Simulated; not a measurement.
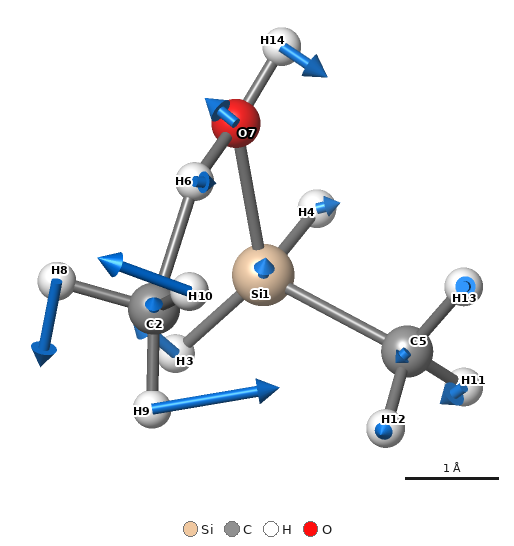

A constrained relaxation of C₂H₁₀OSi. The starting structure is drawn; blue arrows show the displacements, magnified 5 times. The two geometries are superimposed by the best rigid fit.

Style: ball-and-stick. Shown at a tilt.

The reaction that was planned forms Si1–O7, C2–H6 and breaks Si1–C2, H6–O7 (atoms numbered from 1 in input order).

Theory: RKS PBE0-D4/def2-SVP.

Input file:
```yaml
crystal:
  periodic: [false, false, false]
  atoms:
    - {symbol: Si, position_ang: [-0.885000, 0.128700, 0.111500]}
    - {symbol: C, position_ang: [0.721200, -1.378200, 0.154000]}
    - {symbol: H, position_ang: [-1.814900, -0.938000, -0.280200]}
    - {symbol: H, position_ang: [-1.907100, 1.115500, 0.598700]}
    - {symbol: C, position_ang: [-0.059900, 1.130300, -1.275600]}
    - {symbol: H, position_ang: [0.662500, -0.425000, 1.265100]}
    - {symbol: O, position_ang: [-0.011300, 0.346000, 1.707100]}
    - {symbol: H, position_ang: [0.577500, -2.222600, 0.831500]}
    - {symbol: H, position_ang: [0.542500, -1.790100, -0.837900]}
    - {symbol: H, position_ang: [1.786200, -1.120300, 0.138300]}
    - {symbol: H, position_ang: [-0.812800, 1.676000, -1.831000]}
    - {symbol: H, position_ang: [0.472100, 0.503300, -1.980600]}
    - {symbol: H, position_ang: [0.644800, 1.858600, -0.886200]}
    - {symbol: H, position_ang: [0.084200, 1.115800, 2.285300]}
basis:
  gaussian: {orbitals: def2-SVP}
hamiltonian: {xc: pbe0, dispersion: d4}
relax: {f_tol: 0.04, max_steps: 150, escape_saddle: false, constraints: [{distance: [0, 6]}, {distance: [1, 5]}, {distance: [0, 1]}, {distance: [5, 6]}]}
```

Run as
```bash
dft run in.yaml --threads 8 --pin off --events-out ev --progress --plain --max-ram 19148MiB
```

### Atoms of which element are displaced furthest, and by how much?

Hydrogen: up to 0.28 Å, against 0.10 Å for oxygen.

### What did the optimiser do to the structure, and how much energy did it gain?

The energy falls by 14.1 kJ/mol in 7 geometry steps. The largest force component left free by the constraints goes from 0.77 to 0.04 eV/Å. The largest move after the best rigid fit is that of H9, 0.28 Å. By element the largest moves are H 0.28 Å, O 0.10 Å, Si 0.05 Å, C 0.04 Å. Some distances before and after: Si1–H4 1.502 → 1.530 Å, Si1–H3 1.468 → 1.496 Å, C5–H11 1.083 → 1.102 Å, C2–H10 1.096 → 1.109 Å. Among the angles between lasting bonds that change: Si1–O7–H14 131.4° → 121.6°, H3–Si1–O7 128.4° → 121.4°, H6–O7–H14 136.7° → 130.6°.

Timing: a run of the PBE0-D4/def2-SVP calculation behind this (14 atoms in its input) took 7 s (wall time) on 8 threads of Arm Neoverse V2. The host was shared, and the program was a development build.
